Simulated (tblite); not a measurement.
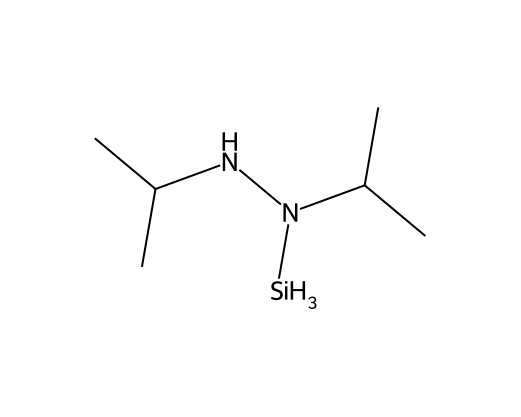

Simulated data, not a measurement (program: tblite).

A structural formula.

Q: Write the SMILES.

A: CC(C)NN([SiH3])C(C)C

Q: Give the formula, hydrogens included.

A: C6H18N2Si.

Q: An optimisation with GFN2-xTB gave a structure of which point group?

A: C1. Other conformers may differ.
